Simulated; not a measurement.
# Superlattices: InGaP2 by DFT and G0W0, part 3 of 3

Wanted: a short ladder of methods on each member of a series (InGaP2; superlattices).

PBEsol, HSE06 and G0W0, plane waves, PAW. Known limits of the many-body steps: not at the basis limit; no spin-orbit coupling; coarse k mesh.

So far. Step 10 (InGaP2, (GaP)3(InP)3 along [001]: PBEsol): The gap is direct, at Γ. Step 11 (InGaP2, (GaP)3(InP)3 along [001]: HSE06): The gap stands +0.95 eV against PBEsol.

The structure was built from a prototype and need not be the compound's stable phase.

## 12. InGaP2, (GaP)3(InP)3 along [001]: PBEsol+SOC

This step: DFT, PBEsol with spin-orbit coupling, plane waves, PAW; PAW set soft_1.

The input, input.yaml:

```yaml
crystal:
  lattice:
    - [3.9927471982, 0.0, 0.0]
    - [0.0, 3.9944829234, 0.0]
    - [0.0, 0.0, 17.0516838256]
  atoms:
    - { symbol: Ga, position: [0.0, 0.0, 0.0394086134] }
    - { symbol: P, position: [0.5, 0.0, 0.11641432] }
    - { symbol: Ga, position: [0.5, 0.5, 0.1932610037] }
    - { symbol: P, position: [0.0, 0.5, 0.2701560746] }
    - { symbol: Ga, position: [0.0, 0.0, 0.3470791767] }
    - { symbol: P, position: [0.5, 0.0, 0.4232672161] }
    - { symbol: In, position: [0.5, 0.5, 0.513662467] }
    - { symbol: P, position: [0.0, 0.5, 0.6034271711] }
    - { symbol: In, position: [0.0, 0.0, 0.6931822918] }
    - { symbol: P, position: [0.5, 0.0, 0.7830200075] }
    - { symbol: In, position: [0.5, 0.5, 0.8727025445] }
    - { symbol: P, position: [0.0, 0.5, 0.9632052681] }
kpoints:
  mp_grid: { grid: [6, 6, 2] }
  band_path:
    path:
      - [0.0, 0.0, 0.0]
      - [0.5, 0.0, 0.0]
      - [0.5, 0.5, 0.0]
      - [0.0, 0.5, 0.0]
      - [0.0, 0.0, 0.5]
      - [0.5, 0.0, 0.5]
      - [0.5, 0.5, 0.5]
      - [0.0, 0.5, 0.5]
    npoints: 1
hamiltonian:
  xc: pbesol
  pseudopotentials: { kind: paw_fr, paw: { folder: soft_1 }, xc_functional: pbe }
scf:
  occupations: { method: fermi_dirac, width: 0.02 }
  n_extra_bands: 16
magnetization:
  noncollinear: true
  spin_orbit: true
output:
  eigenvalues: true
```

Run with:

```
$ dft run input.yaml --threads 4 --pin off --max-ram 17510MiB --backend cpu --events-out ev --progress --plain --runs-dir out
```

Numbers of over 12 decimals in the logs are rounded to 6 here.

What it wrote:

```text
[...]
Crystal: 12 atoms, lattice volume = 271.957 Å³
Basis set: ecut = 420 eV, 5313 PW (Γ)
Bands: 124, of which v1, the nominal top of the filled ones, is band 108 counted from 1 (107 counted from 0)
Symmetry: 4 space group operations + 4 with time reversal
[...]
k-points: 32 of 72
Projection manifold: j_resolved (fully-relativistic pseudo-atomic orbitals)
[...]
k-point 0: bands = [... 104 lower, 7.0352, 7.0352, 7.0809, 7.0809, 8.0070, 8.0070, 8.2951, 8.2951, ... 12 higher]
  k-point 1: bands = [... 104 lower, 6.8487, 6.8487, 6.9067, 6.9067, 8.2903, 8.2903, 8.2954, 8.2954, ... 12 higher]
  k-point 2: bands = [... 104 lower, 6.4471, 6.4696, 6.9581, 6.9666, 8.6119, 8.6149, 9.0223, 9.0232, ... 12 higher]
  k-point 31: bands = [... 104 lower, 4.3278, 4.3278, 4.3703, 4.3703, 8.9728, 8.9728, 8.9819, 8.9819, ... 12 higher]
[key lines of the parts left out:]
SCF converged after 10 iterations
Magnetization: |M| = 0.0000 μB,  M = (+0.0000, +0.0000, +0.0000) μB
Free energy (F): -32255.529636 eV
Fermi energy:    7.544972 eV
```

Elapsed: 4.8 min, on 4 threads of Arm Neoverse N1, shared host; peak memory 3.5 GiB; 19 min of CPU time.

This step gave:

```
gap                  : 0.9261 eV
valence top at       : Γ
conduction bottom at : Γ
least direct gap     : 0.9261 eV
```

The gap stands −0.03 eV against PBEsol.

## 13. InGaP2, (GaP)4(InP)4 along [001]: PBEsol

This step: DFT, PBEsol, plane waves, PAW; PAW set soft_1.

The input, input.yaml:

```yaml
crystal:
  lattice:
    - [3.9931171734, 0.0, 0.0]
    - [0.0, 3.9948280749, 0.0]
    - [0.0, 0.0, 22.7331460315]
  atoms:
    - { symbol: Ga, position: [0.0, 0.0, 0.0298829812] }
    - { symbol: P, position: [0.5, 0.0, 0.0876419645] }
    - { symbol: Ga, position: [0.5, 0.5, 0.1452615064] }
    - { symbol: P, position: [0.0, 0.5, 0.2029318105] }
    - { symbol: Ga, position: [0.0, 0.0, 0.2605683682] }
    - { symbol: P, position: [0.5, 0.0, 0.318218542] }
    - { symbol: Ga, position: [0.5, 0.5, 0.3759265656] }
    - { symbol: P, position: [0.0, 0.5, 0.4330638012] }
    - { symbol: In, position: [0.0, 0.0, 0.5008661547] }
    - { symbol: P, position: [0.5, 0.0, 0.5681784902] }
    - { symbol: In, position: [0.5, 0.5, 0.6355036697] }
    - { symbol: P, position: [0.0, 0.5, 0.7028859306] }
    - { symbol: In, position: [0.0, 0.0, 0.7702159405] }
    - { symbol: P, position: [0.5, 0.0, 0.8375910065] }
    - { symbol: In, position: [0.5, 0.5, 0.9048439073] }
    - { symbol: P, position: [0.0, 0.5, 0.9727199775] }
kpoints:
  mp_grid: { grid: [6, 6, 2] }
  band_path:
    path:
      - [[0.0, 0.0, 0.0], [0.5, 0.0, 0.0], [0.5, 0.5, 0.0], [0.0, 0.5, 0.0], [0.0, 0.0, 0.0], [0.0, 0.0, 0.5], [0.5, 0.0, 0.5], [0.5, 0.5, 0.5], [0.0, 0.5, 0.5], [0.0, 0.0, 0.5]]
      - [[0.5, 0.0, 0.0], [0.5, 0.0, 0.5]]
      - [[0.0, 0.5, 0.0], [0.0, 0.5, 0.5]]
      - [[0.5, 0.5, 0.0], [0.5, 0.5, 0.5]]
    npoints: 10
hamiltonian:
  xc: pbesol
  pseudopotentials: { kind: paw, paw: { folder: soft_1 }, xc_functional: pbe }
scf:
  occupations: { method: fermi_dirac, width: 0.02 }
  n_extra_bands: 9
output:
  eigenvalues: true
  write_density: true
  write_potential: true
  elf: true
  volumetric_format: npy
```

What it wrote:

```text
[...]
Crystal: 16 atoms, lattice volume = 362.635 Å³
Basis set: ecut = 420 eV, 7099 PW (Γ)
Bands: 81, of which v1, the nominal top of the filled ones, is band 72 counted from 1 (71 counted from 0)
Symmetry: 4 space group operations
[...]
k-points: 32 of 72
[...]
--- Band table (eV; the first three rows and the last of 32) ---
  k-point 0: bands = [... 68 lower, 6.4945, 6.9224, 7.0618, 7.0663, 8.0019, 8.2013, 8.2165, 8.6835, ... 5 higher]
  k-point 1: bands = [... 68 lower, 6.7301, 6.7331, 6.9860, 6.9912, 8.1911, 8.1942, 8.5264, 8.6884, ... 5 higher]
  k-point 2: bands = [... 68 lower, 6.5053, 6.5164, 6.6195, 6.9837, 8.5445, 8.8767, 8.9985, 9.0284, ... 5 higher]
  k-point 31: bands = [... 68 lower, 4.3682, 4.3749, 4.4115, 4.4123, 8.7729, 8.7842, 8.8899, 8.9073, ... 5 higher]
[key lines of the parts left out:]
SCF converged after 11 iterations
Free energy (F): -42999.535440 eV
Fermi energy:    7.540522 eV
```

Run time: 2.9 min. Hardware: 4 threads; peak memory 2.4 GiB; 12 min of CPU time.

Numbers from this step:

```
gap                  : 0.9356 eV
valence top at       : Γ
conduction bottom at : Γ
least direct gap     : 0.9356 eV
```

The gap is direct, at Γ.

Electronic bands along the path, in eV, zero at the top of the highest nominally filled band:

```
    point  band 69  band 70  band 71  band 72  band 73  band 74  band 75  band 76
        Γ    -0.57    -0.14     0.00     0.00     0.94     1.14     1.15     1.62
        X    -0.84    -0.79    -0.78    -0.77     1.26     1.28     2.14     2.16
        S    -2.60    -2.59    -2.58    -2.58     1.48     1.49     1.86     1.86
        Y    -0.83    -0.79    -0.77    -0.77     1.26     1.28     2.14     2.16
        Γ    -0.57    -0.14     0.00     0.00     0.94     1.14     1.15     1.62
        Z    -0.34    -0.33    -0.08    -0.07     1.12     1.13     1.46     1.62
        U    -0.84    -0.79    -0.78    -0.77     1.50     1.51     1.69     1.71
        R    -2.70    -2.69    -2.65    -2.65     1.71     1.72     1.82     1.84
        T    -0.83    -0.79    -0.77    -0.77     1.50     1.51     1.69     1.72
        Z    -0.34    -0.33    -0.08    -0.07     1.12     1.13     1.46     1.62
jump to X    -0.84    -0.79    -0.78    -0.77     1.26     1.28     2.14     2.16
        U    -0.84    -0.79    -0.78    -0.77     1.50     1.51     1.69     1.71
jump to Y    -0.83    -0.79    -0.77    -0.77     1.26     1.28     2.14     2.16
        T    -0.83    -0.79    -0.77    -0.77     1.50     1.51     1.69     1.72
jump to S    -2.60    -2.59    -2.58    -2.58     1.48     1.49     1.86     1.86
        R    -2.70    -2.69    -2.65    -2.65     1.71     1.72     1.82     1.84
```

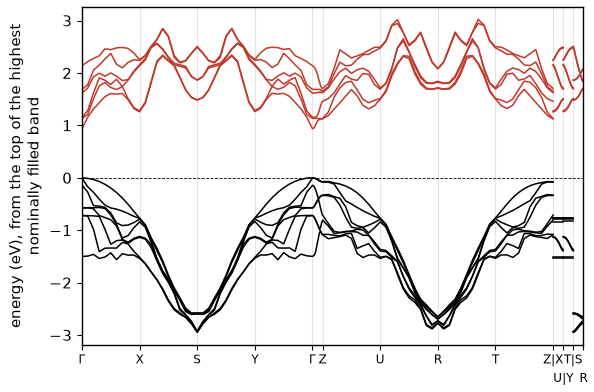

Electronic bands along the path; lines of filled and empty bands in two colours.

The cell holds 16 atoms: 4 Ga, 8 P and 4 In. Its edges and angles: a = 3.993 Å, b = 3.995 Å, c = 22.733 Å, α = 90.0°, β = 90.0°, γ = 90.0°. It derives from GaP. Regions: GaP, 8 atoms (4 Ga and 4 P); InP, 8 atoms (4 In and 4 P). The structure's axis is c.

The structure was relaxed with PBEsol.

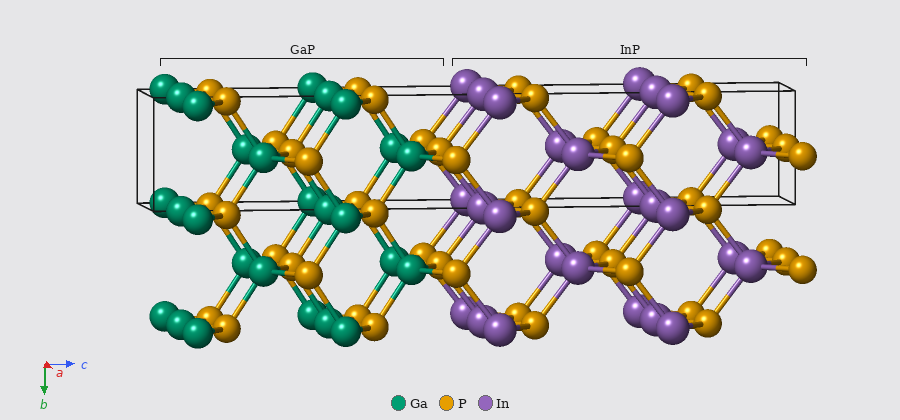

The cell of this member (gallium teal, phosphorus orange, indium purple). 2×2×1 cells are drawn. Some periodic images of atoms are drawn too.

## 14. InGaP2, (GaP)4(InP)4 along [001]: HSE06

This step: DFT, HSE06, plane waves, PAW; PAW set soft_1.

input.yaml, the sections that differ from step 13:

```yaml
kpoints:
  mp_grid: { grid: [4, 4, 1] }
  band_path:
    path:
      - [0.0, 0.0, 0.0]
      - [0.5, 0.0, 0.0]
      - [0.5, 0.5, 0.0]
      - [0.0, 0.5, 0.0]
      - [0.0, 0.0, 0.5]
      - [0.5, 0.0, 0.5]
      - [0.5, 0.5, 0.5]
      - [0.0, 0.5, 0.5]
    npoints: 1
hamiltonian:
  xc: hse06
  pseudopotentials: { kind: paw, paw: { folder: soft_1 } }
scf:
  occupations: { method: fixed }
  n_extra_bands: 9
# crystal, output: as in step 13
```

What it wrote:

```text
[...]
Crystal: 16 atoms, lattice volume = 362.635 Å³
Basis set: ecut = 420 eV, 7099 PW (Γ)
Bands: 81, of which v1, the nominal top of the filled ones, is band 72 counted from 1 (71 counted from 0)
Symmetry: 4 space group operations
[...]
k-points: 9 of 16
[...]
SCF iter   1: F=—  HF=-43575.131354 eV  |F-HF|=—  |Δ(HF+E_count)|=         —  Δρ=3.90e-2  dr2=8.73e0  ethr=1.00e-1  ⟨swp⟩=5.0  Hψ=2284  notcnv=0
[...]
E sigma→0 (E₀):  -43596.075390 eV
Fermi energy:    6.742153 eV
[...]
--- Band table (eV; the first three rows and the last of 9) ---
  k-point 0: bands = [... 68 lower, 6.1411, 6.6197, 6.7374, 6.7422, 8.6055, 8.6909, 8.6994, 9.1762, ... 5 higher]
  k-point 1: bands = [... 68 lower, 6.0074, 6.0492, 6.1320, 6.5360, 9.2251, 9.3808, 9.4119, 9.6054, ... 5 higher]
  k-point 2: bands = [... 68 lower, 5.8437, 5.8920, 5.9070, 5.9107, 8.8885, 8.9117, 9.7916, 9.8165, ... 5 higher]
  k-point 8: bands = [... 68 lower, 3.9559, 3.9575, 3.9679, 3.9682, 8.9746, 8.9752, 9.4400, 9.4408, ... 5 higher]
[key lines of the parts left out:]
Free energy (F): -43596.075390 eV
```

Elapsed: 8.9 min, on 4 threads; peak memory 5.9 GiB.

Numbers from this step:

| Quantity | Value |
| --- | --- |
| gap | 1.863 eV |
| valence top at | Γ |
| conduction bottom at | Γ |
| least direct gap | 1.863 eV |

The gap stands +0.93 eV against PBEsol.

## 15. The series together

Gaps in eV; G0W0 is the gap on the mesh, lowered by the amount that the mesh misses the start's edges, a rough step that assumes the same correction there; * marks bindings not settled in the k mesh.

```
                          member  atoms  space group  PBEsol  HSE06  spin-orbit change  G0W0  exciton binding  GW time
InGaP2, (GaP)1(InP)1 along [001]      4         Pmm2    0.90   1.84              −0.03  1.61                -  2.4 min
InGaP2, (GaP)2(InP)2 along [001]      8         Pmm2    0.95   1.91              −0.03  1.68                -    9 min
InGaP2, (GaP)3(InP)3 along [001]     12         Pmm2    0.95   1.90              −0.03     -                -        -
InGaP2, (GaP)4(InP)4 along [001]     16         Pmm2    0.94   1.86                  -     -                -        -
```

Where the band-edge states of (GaP)1(InP)1 along [001] lie (the cut between layers is rough, so equal layers can differ by a few per cent):

Share of the window's density in each layer, cut midway between layers. Edge layer shares, by row:

```
         states  window from the valence top (eV)    GaP    InP
   valence edge                        -0.08 to 0  0.513  0.487
conduction edge                      0.85 to 0.98  0.552  0.448
```

Where the band-edge states of (GaP)2(InP)2 along [001] lie (the cut between layers is rough, so equal layers can differ by a few per cent):

Share of the window's density in each layer, cut midway between layers. Edge layer shares, by row:

```
         states  window from the valence top (eV)    GaP    InP
   valence edge                        -0.08 to 0  0.461  0.539
conduction edge                       0.9 to 1.03  0.484  0.516
```

Where the band-edge states of (GaP)3(InP)3 along [001] lie (the cut between layers is rough, so equal layers can differ by a few per cent):

Share of the window's density in each layer, cut midway between layers. Edge layer shares, by row:

```
         states  window from the valence top (eV)    GaP    InP
   valence edge                        -0.08 to 0  0.405  0.595
conduction edge                       0.9 to 1.03  0.469  0.531
```

Where the band-edge states of (GaP)4(InP)4 along [001] lie (the cut between layers is rough, so equal layers can differ by a few per cent):

Share of the window's density in each layer, cut midway between layers. Edge layer shares, by row:

```
         states  window from the valence top (eV)    GaP    InP
   valence edge                        -0.08 to 0  0.278  0.722
conduction edge                      0.89 to 1.02  0.452  0.548
```

## 16. Results

| Item | Value |
| --- | --- |
| InGaP2, (GaP)1(InP)1 along [001] | PBEsol 0.90, HSE06 1.84, G0W0 1.61 eV |
| InGaP2, (GaP)2(InP)2 along [001] | PBEsol 0.95, HSE06 1.91, G0W0 1.68 eV |
| InGaP2, (GaP)3(InP)3 along [001] | PBEsol 0.95, HSE06 1.90 eV |
| InGaP2, (GaP)4(InP)4 along [001] | PBEsol 0.94, HSE06 1.86 eV |

G0W0 lies −0.23 to −0.23 eV from HSE06 over the members, a nearly fixed distance. The G0W0 correction on the mesh lies between +0.72 and +0.73 eV for the least gap; direct gaps can shift otherwise. No sound G0W0 result stands for (GaP)3(InP)3 along [001] and (GaP)4(InP)4 along [001]: the run was not made, did not end or was set aside. The structures are generated and relaxed with symmetry kept; the mixed members are model cells. Bands and cutoff are finite, so the gap is not at the basis limit. The miss can reach some tenths of an eV and take either sign; the mesh is an error of its own. For (GaP)1(InP)1 along [001]: the 4×4×4 mesh is coarse for this cell (its supercell is 16 Å along the shortest edge). The RPA ε∞ on it, from the PBEsol start, is 15.61, 20.61 and 20.74; such meshes misread the long-range screening, most where the gap is narrow. The many-body steps are scalar-relativistic: spin-orbit coupling is not in them. For (GaP)2(InP)2 along [001]: the 4×4×2 mesh is coarse for this cell (its supercell is 16 Å along the shortest edge). The RPA ε∞ on it, from the PBEsol start, is 15.96, 19.81 and 19.89; such meshes misread the long-range screening, most where the gap is narrow.

[Paths, hosts, dates, memory and timing lines, banners, echoed tables and standing remarks are left out of the program output.]

[Logs are printed without paths, hosts, clocks, repeated set-up lines and the standing remarks that a program may print on its own settings, such as how far it seeks lower states.]

[Runs of the session that timed out or met a known fault of the program may be left out.]

[Cells called generated may have been cut or substituted from an entry of the Crystallography Open Database or the Materials Project.]

[Hosts, paths, dates, database ids (printed as entryN), source tags and the programs' standing remarks are cut or masked in the printed files.]
